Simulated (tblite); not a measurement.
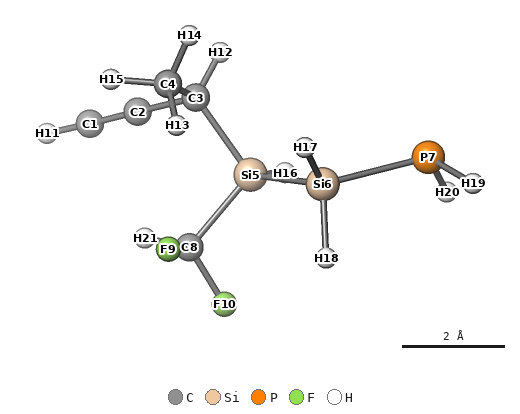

**Figure 1.** The structure as given in the input (ball-and-stick view, seen at a tilt; atoms are numbered from 1 in the order of the input).

**Geometry relaxation of C5H11F2PSi2 (part 1 of 4)**

System: C5H11F2PSi2.
Method: GFN2-xTB geometry optimisation, gas phase (tblite 0.8.0).

It belongs to a series of runs on one base structure; here: H on Si replaced by CHF2.

The input
```
{"job": {"kind": "relax", "xc": "GFN2-xTB", "basis": "xTB"}, "charge": 0, "multiplicity": 1}
C     -2.796100    -0.686600    -2.075600
C     -2.038300     0.011000    -1.447900
C     -1.109200     0.854200    -0.656800
C     -1.779100     1.168500     0.650300
Si     0.447000    -0.158400    -0.468800
Si     1.765700     0.509300     1.152300
P      3.542200     1.629900     0.403900
C     -0.165100    -1.875400    -0.031100
F     -0.596300    -1.800700     1.274600
F      0.895500    -2.721200    -0.190000
H     -3.486700    -1.289700    -2.633700
H     -0.965300     1.753900    -1.266300
H     -1.358100     0.627500     1.521000
H     -1.747600     2.263200     0.820100
H     -2.855500     0.828700     0.593900
H      1.122000    -0.131000    -1.771500
H      1.123800     1.279000     2.210800
H      2.336200    -0.728100     1.767400
H      4.498700     1.683800     1.517600
H      4.178300     0.895600    -0.682700
H     -1.020900    -2.155600    -0.687900
```

The first line tells a small driver script what to run in tblite; the rest is the geometry in Å.

Hardware: 1 CPU thread, shared host.

Command:
```bash
OMP_NUM_THREADS=1 python <driver script> task.json out
```

The program's output
```
step      E/eV     max force
  0    -860.33550    2.788
  1    -860.69659    1.409
  2    -861.00762    1.475
  3    -861.06814    5.496
  4    -861.25853    0.990
  5    -861.31929    0.611
  6    -861.35365    0.320
  7    -861.36733    0.309
  8    -861.38368    0.339
  9    -861.39466    0.334
 10    -861.40331    0.290
 11    -861.41043    0.233
 12    -861.41685    0.207
 13    -861.42173    0.219
 14    -861.42562    0.205
 15    -861.42850    0.152
 16    -861.43069    0.146
 17    -861.43262    0.123
 18    -861.43452    0.139
 19    -861.43634    0.129
 20    -861.43794    0.131
 21    -861.43943    0.144
 22    -861.44117    0.124
 23    -861.44337    0.123
 24    -861.44575    0.123
 25    -861.44781    0.111
 26    -861.44952    0.120
 27    -861.45125    0.099
 28    -861.45340    0.146
 29    -861.45631    0.172
 30    -861.46033    0.198
 31    -861.46569    0.245
 32    -861.47183    0.231
 33    -861.47758    0.180
 34    -861.48242    0.214
 35    -861.48563    0.307
 36    -861.48641    0.360
 37    -861.49307    0.230
 38    -861.49689    0.134
 39    -861.50494    0.176
 40    -861.50782    0.174
 41    -861.51360    0.159
 42    -861.51675    0.097
 43    -861.51894    0.107
 44    -861.52054    0.100
 45    -861.52220    0.094
 46    -861.52527    0.145
 47    -861.52802    0.149
 48    -861.53141    0.103
 49    -861.53370    0.097
 50    -861.53500    0.079
 51    -861.53589    0.099
 52    -861.53686    0.105
 53    -861.53829    0.075
 54    -861.54013    0.069
 55    -861.54071    0.056
 56    -861.54160    0.056
 57    -861.54247    0.068
 58    -861.54353    0.083
 59    -861.54443    0.068
 60    -861.54519    0.062
 61    -861.54585    0.058
 62    -861.54653    0.070
 63    -861.54713    0.065
 64    -861.54758    0.058
 65    -861.54791    0.044
 66    -861.54825    0.045
 67    -861.54862    0.046
 68    -861.54891    0.030
 69    -861.54907    0.025
 70    -861.54918    0.021
 71    -861.54929    0.024
 72    -861.54940    0.021
 73    -861.54951    0.023
 74    -861.54960    0.026
 75    -861.54971    0.025
 76    -861.54982    0.026
 77    -861.54993    0.034
 78    -861.55005    0.036
 79    -861.55023    0.032
 80    -861.55046    0.041
 81    -861.55067    0.035
 82    -861.55082    0.030
 83    -861.55090    0.025
 84    -861.55098    0.025
 85    -861.55108    0.025
 86    -861.55118    0.018
 87    -861.55124    0.021
 88    -861.55130    0.020
 89    -861.55138    0.020
 90    -861.55145    0.019
 91    -861.55150    0.014
 92    -861.55154    0.015
 93    -861.55158    0.017
 94    -861.55164    0.025
 95    -861.55174    0.025
 96    -861.55183    0.021
 97    -861.55190    0.019
 98    -861.55195    0.024
 99    -861.55203    0.030
100    -861.55217    0.034
101    -861.55239    0.038
102    -861.55262    0.034
103    -861.55279    0.020
104    -861.55289    0.023
105    -861.55299    0.028
106    -861.55313    0.027
107    -861.55333    0.033
108    -861.55348    0.142
109    -861.55368    0.050
110    -861.55382    0.041
111    -861.55398    0.021
112    -861.55405    0.021
113    -861.55426    0.026
114    -861.55443    0.031
115    -861.55460    0.035
116    -861.55474    0.039
117    -861.55488    0.039
118    -861.55510    0.042
119    -861.55543    0.050
120    -861.55586    0.047
121    -861.55624    0.039
122    -861.55655    0.038
123    -861.55685    0.037
124    -861.55721    0.041
125    -861.55755    0.034
126    -861.55767    0.070
127    -861.55801    0.035
128    -861.55822    0.026
129    -861.55854    0.038
130    -861.55881    0.036
131    -861.55901    0.029
132    -861.55912    0.025
133    -861.55923    0.027
134    -861.55941    0.034
135    -861.55968    0.040
136    -861.56001    0.058
137    -861.56035    0.068
138    -861.56072    0.063
139    -861.56108    0.048
140    -861.56140    0.048
141    -861.56169    0.032
142    -861.56195    0.060
143    -861.56229    0.046
144    -861.56291    0.047
145    -861.56334    0.047
146    -861.56365    0.042
147    -861.56393    0.044
148    -861.56423    0.064
149    -861.56451    0.034
150    -861.56478    0.031
151    -861.56525    0.045
152    -861.56548    0.041
153    -861.56584    0.037
154    -861.56614    0.039
155    -861.56636    0.039
156    -861.56666    0.054
157    -861.56700    0.050
158    -861.56729    0.037
159    -861.56746    0.053
160    -861.56763    0.036
161    -861.56780    0.024
162    -861.56810    0.034
163    -861.56842    0.047
164    -861.56882    0.044
165    -861.56924    0.044
166    -861.56967    0.042
167    -861.57009    0.047
168    -861.57047    0.045
169    -861.57092    0.050
170    -861.57141    0.047
171    -861.57184    0.050
172    -861.57249    0.057
173    -861.57307    0.060
174    -861.57349    0.049
175    -861.57373    0.065
176    -861.57401    0.050
177    -861.57427    0.043
178    -861.57456    0.033
179    -861.57494    0.049
180    -861.57524    0.053
181    -861.57565    0.046
182    -861.57618    0.046
183    -861.57670    0.054
184    -861.57700    0.065
185    -861.57743    0.047
186    -861.57774    0.047
187    -861.57809    0.047
188    -861.57841    0.036
189    -861.57874    0.046
190    -861.57901    0.039
191    -861.57928    0.041
192    -861.57954    0.046
193    -861.57988    0.051
194    -861.58027    0.049
195    -861.58090    0.044
196    -861.58144    0.056
197    -861.58231    0.056
198    -861.58313    0.065
199    -861.58382    0.065
200    -861.58449    0.083
201    -861.58516    0.058
202    -861.58608    0.063
203    -861.58648    0.059
204    -861.58692    0.049
205    -861.58722    0.037
206    -861.58744    0.034
207    -861.58756    0.021
208    -861.58765    0.022
209    -861.58775    0.024
210    -861.58788    0.033
211    -861.58802    0.038
212    -861.58816    0.034
213    -861.58829    0.058
214    -861.58846    0.027
215    -861.58871    0.032
216    -861.58899    0.041
217    -861.58922    0.043
218    -861.58939    0.030
219    -861.58952    0.036
220    -861.58967    0.037
221    -861.58995    0.026
222    -861.59016    0.027
223    -861.59034    0.027
224    -861.59047    0.028
225    -861.59065    0.031
226    -861.59086    0.036
227    -861.59108    0.036
228    -861.59127    0.031
229    -861.59144    0.030
230    -861.59163    0.032
231    -861.59186    0.040
232    -861.59213    0.040
233    -861.59244    0.048
234    -861.59283    0.050
235    -861.59337    0.070
236    -861.59406    0.072
237    -861.59470    0.060
238    -861.59507    0.048
239    -861.59530    0.033
240    -861.59548    0.035
241    -861.59570    0.028
242    -861.59587    0.029
243    -861.59601    0.024
244    -861.59614    0.027
245    -861.59627    0.022
246    -861.59639    0.024
247    -861.59651    0.028
248    -861.59664    0.028
249    -861.59681    0.036
250    -861.59699    0.034
251    -861.59718    0.028
252    -861.59736    0.039
253    -861.59750    0.028
254    -861.59762    0.028
255    -861.59772    0.020
256    -861.59778    0.015
257    -861.59781    0.013
258    -861.59785    0.011
259    -861.59788    0.010
260    -861.59789    0.007
```

Trajectory as extended XYZ (Å, eV, eV/Å), 39 of the 261 frames kept, from step=0 to step=260
```
21
Properties=species:S:1:pos:R:3:forces:R:3 step=0 energy=-860.33550
C    -2.7961   -0.6866   -2.0756    0.0850   0.1300   0.0800
C    -2.0383    0.0110   -1.4479   -0.1230  -0.0670  -0.3600
C    -1.1092    0.8542   -0.6568   -1.3350  -0.5440  -1.5300
C    -1.7791    1.1685    0.6503   -1.3760   0.2900   1.0750
Si    0.4470   -0.1584   -0.4688    0.2380   0.7820  -1.8290
Si    1.7657    0.5093    1.1523    2.0960  -0.4650   1.7790
P     3.5422    1.6299    0.4039    0.6040   1.2190  -0.2860
C    -0.1651   -1.8754   -0.0311   -0.4560   0.1400  -0.5660
F    -0.5963   -1.8007    1.2746    0.2920  -0.8150  -0.3630
F     0.8955   -2.7212   -0.1900   -0.6430  -0.4010   0.5540
H    -3.4867   -1.2897   -2.6337    0.5510   0.4910   0.4620
H    -0.9653    1.7539   -1.2663    0.1030  -0.0470   0.2070
H    -1.3581    0.6275    1.5210   -0.0970   0.4430  -0.4920
H    -1.7476    2.2632    0.8201   -0.1120  -0.7200   0.2200
H    -2.8555    0.8287    0.5939    0.9630   0.6210   0.1830
H     1.1220   -0.1310   -1.7715   -0.0650  -0.3270  -0.2080
H     1.1238    1.2790    2.2108    0.0960   0.2120   0.0970
H     2.3362   -0.7281    1.7674   -0.2610   0.2570   0.1190
H     4.4987    1.6838    1.5176   -0.7320  -0.7510  -1.2180
H     4.1783    0.8956   -0.6827   -0.3080   0.0850   1.4440
H    -1.0209   -2.1556   -0.6879    0.4800  -0.5340   0.6320
21
Properties=species:S:1:pos:R:3:forces:R:3 step=7 energy=-861.36733
C    -2.8116   -0.6884   -2.0877   -0.0470   0.0240  -0.0590
C    -2.0608    0.0339   -1.4945    0.0190  -0.0100  -0.0300
C    -1.1650    0.8544   -0.6994   -0.1800  -0.0260  -0.1630
C    -1.8237    1.1776    0.6549   -0.0320   0.0590   0.0820
Si    0.5080   -0.0711   -0.5260   -0.0580  -0.2560  -0.1630
Si    1.9114    0.5050    1.2171    0.0280  -0.1690   0.0320
P     3.5361    1.8126    0.3664    0.0950  -0.0710   0.1420
C    -0.1591   -1.8503   -0.0678    0.0380  -0.1140   0.0330
F    -0.5640   -1.8734    1.2398    0.0160   0.1140   0.0100
F     0.8367   -2.7773   -0.1380    0.1140  -0.0510  -0.0640
H    -3.4833   -1.2906   -2.6317    0.1060   0.1070   0.0790
H    -0.9880    1.7763   -1.2585   -0.0950   0.0770   0.0160
H    -1.3514    0.6510    1.4845   -0.0490  -0.0310  -0.0940
H    -1.7653    2.2440    0.8611   -0.0150  -0.0230   0.0150
H    -2.8737    0.8834    0.6345    0.0780   0.0950   0.0260
H     1.1285   -0.1865   -1.8639   -0.1510  -0.1010   0.0630
H     1.1741    1.2992    2.2192    0.2320  -0.0030  -0.0030
H     2.3526   -0.7634    1.8393    0.0750   0.2740   0.0340
H     4.4499    1.5730    1.3822   -0.0740   0.0310  -0.0780
H     4.1441    0.8850   -0.4774   -0.1870   0.0170   0.1650
H    -1.0042   -2.2363   -0.6547    0.0850   0.0550  -0.0430
21
Properties=species:S:1:pos:R:3:forces:R:3 step=14 energy=-861.42562
C    -2.8210   -0.6704   -2.1047   -0.0180  -0.0040  -0.0180
C    -2.0689    0.0451   -1.5078   -0.0780  -0.0010  -0.0060
C    -1.1853    0.8660   -0.7109    0.0170  -0.0030  -0.0360
C    -1.8276    1.1865    0.6503   -0.0420   0.0160   0.0710
Si    0.4792   -0.0903   -0.5493    0.1980  -0.0510   0.0090
Si    1.9073    0.4888    1.1958   -0.0090  -0.0260   0.0950
P     3.5213    1.8208    0.3981    0.0920   0.0060  -0.0330
C    -0.1365   -1.8730   -0.0734   -0.0340  -0.0090   0.0100
F    -0.5416   -1.8632    1.2334   -0.0030  -0.0300   0.0210
F     0.8583   -2.8016   -0.1385    0.0460   0.0520  -0.0180
H    -3.4829   -1.2834   -2.6382   -0.0240   0.0040  -0.0460
H    -1.0220    1.7964   -1.2576    0.0170   0.0550  -0.0470
H    -1.3589    0.6336    1.4605   -0.0130  -0.0270   0.0270
H    -1.7545    2.2472    0.8728    0.0670   0.0150   0.0180
H    -2.8811    0.9191    0.6421   -0.0490   0.0160  -0.0260
H     1.0757   -0.2486   -1.8891   -0.0830  -0.0280  -0.0060
H     1.2644    1.3085    2.2303   -0.0330   0.0380   0.0480
H     2.4155   -0.7072    1.8855    0.0340   0.0420  -0.0390
H     4.4470    1.5702    1.3937   -0.0790   0.0010   0.0100
H     4.0807    0.8652   -0.4287    0.0010  -0.0030  -0.0310
H    -0.9781   -2.2516   -0.6648   -0.0080  -0.0620  -0.0050
21
Properties=species:S:1:pos:R:3:forces:R:3 step=21 energy=-861.43943
C    -2.8308   -0.6616   -2.1178    0.0140   0.0290   0.0100
C    -2.0862    0.0520   -1.5079    0.0150  -0.0400  -0.0250
C    -1.1877    0.8649   -0.7158    0.0050  -0.0080   0.0350
C    -1.8266    1.1894    0.6493   -0.0150   0.0050   0.0420
Si    0.4840   -0.0995   -0.5475    0.0190   0.0610   0.0190
Si    1.9113    0.5046    1.2162   -0.1050  -0.0510  -0.0840
P     3.5262    1.8220    0.3918    0.0090   0.0330  -0.0170
C    -0.1335   -1.8825   -0.0711    0.0160   0.0180   0.0040
F    -0.5358   -1.8812    1.2364    0.0160  -0.0600   0.0030
F     0.8870   -2.7845   -0.1446    0.0030   0.0020   0.0320
H    -3.4914   -1.2692   -2.6606   -0.0160   0.0250  -0.0180
H    -1.0251    1.7979   -1.2635    0.0220  -0.0230  -0.0040
H    -1.3806    0.6151    1.4580   -0.0020  -0.0510  -0.0070
H    -1.7191    2.2441    0.8874    0.0450   0.0080  -0.0050
H    -2.8879    0.9518    0.6327   -0.0250   0.0490  -0.0240
H     1.0261   -0.2862   -1.9104   -0.0210   0.0090   0.0710
H     1.2737    1.3278    2.2575   -0.0080  -0.0220  -0.0210
H     2.4615   -0.6816    1.8907   -0.0180   0.0320  -0.0200
H     4.4213    1.5656    1.4122    0.0000  -0.0070  -0.0440
H     4.0708    0.8521   -0.4308    0.0280   0.0060   0.0380
H    -0.9661   -2.2828   -0.6626    0.0160  -0.0160   0.0150
21
Properties=species:S:1:pos:R:3:forces:R:3 step=27 energy=-861.45125
C    -2.8408   -0.6433   -2.1324    0.0300   0.0340   0.0150
C    -2.0834    0.0431   -1.5076   -0.0570   0.0080   0.0020
C    -1.1926    0.8570   -0.7086    0.0310   0.0070   0.0120
C    -1.8272    1.1927    0.6551    0.0010  -0.0040  -0.0530
Si    0.4711   -0.1044   -0.5324   -0.0700  -0.0020   0.0090
Si    1.8925    0.5205    1.2057    0.0710   0.0540  -0.0420
P     3.5206    1.8281    0.3749   -0.0250   0.0140  -0.0050
C    -0.1222   -1.8930   -0.0565    0.0150  -0.0450   0.0220
F    -0.5256   -1.9288    1.2485    0.0150   0.0000   0.0320
F     0.9285   -2.7597   -0.1397    0.0120  -0.0450   0.0200
H    -3.5049   -1.2306   -2.6918   -0.0200  -0.0070  -0.0200
H    -1.0170    1.7822   -1.2655   -0.0270   0.0080   0.0180
H    -1.4205    0.5694    1.4507   -0.0810   0.0200  -0.0240
H    -1.6532    2.2364    0.9075    0.0310  -0.0560   0.0400
H    -2.9015    1.0232    0.6139    0.0040   0.0560   0.0290
H     0.9755   -0.3118   -1.8983    0.0850   0.0080  -0.0510
H     1.2660    1.3285    2.2640   -0.0270   0.0090  -0.0310
H     2.4866   -0.6402    1.8745   -0.0160  -0.0850   0.0290
H     4.3943    1.5580    1.4048    0.0380   0.0530   0.0550
H     4.0854    0.8456   -0.4147   -0.0220  -0.0220  -0.0450
H    -0.9405   -2.3150   -0.6527    0.0130  -0.0030  -0.0110
21
Properties=species:S:1:pos:R:3:forces:R:3 step=34 energy=-861.48242
C    -2.8691   -0.5899   -2.1810   -0.0690  -0.0220  -0.0210
C    -2.1230    0.0511   -1.4992    0.0080   0.0350   0.0000
C    -1.2168    0.8402   -0.6951   -0.0070  -0.0030   0.0170
C    -1.8428    1.2072    0.6592    0.0040  -0.0340   0.0820
Si    0.4355   -0.1400   -0.5135    0.0500  -0.0240   0.0130
Si    1.8964    0.5491    1.1610    0.0470  -0.0120   0.1380
P     3.5331    1.8596    0.3310   -0.1500  -0.1350   0.0700
C    -0.0698   -1.9563   -0.0017    0.0030   0.0400  -0.0810
F    -0.4783   -2.0471    1.2986    0.0250   0.1080  -0.0860
F     1.0312   -2.7606   -0.0938   -0.0380   0.0190   0.0000
H    -3.5445   -1.1294   -2.7737   -0.0150  -0.0430  -0.0090
H    -1.0260    1.7622   -1.2538    0.0160   0.0010   0.0000
H    -1.6176    0.4532    1.4115   -0.0610  -0.0120   0.0040
H    -1.4498    2.1624    1.0044   -0.0230  -0.0700   0.0140
H    -2.9290    1.2815    0.5835    0.1200   0.0650  -0.0630
H     0.9537   -0.3505   -1.8782   -0.0060  -0.0160   0.0080
H     1.2222    1.3340    2.2127    0.0620   0.0140  -0.0560
H     2.4925   -0.6126    1.8465   -0.0420   0.0600  -0.0350
H     4.3618    1.6234    1.4130    0.0360   0.0280  -0.0740
H     4.0864    0.8271   -0.4098    0.0490   0.0640   0.0310
H    -0.8552   -2.4067   -0.6223   -0.0080  -0.0610   0.0490
```

Timing: the GFN2-xTB geometry optimisation behind this (21 atoms in its input) needed 5.5 s of wall time on one thread of Arm Neoverse N1, with a peak memory of 0.18 GiB. The machine was shared with other jobs, which can slow a run.
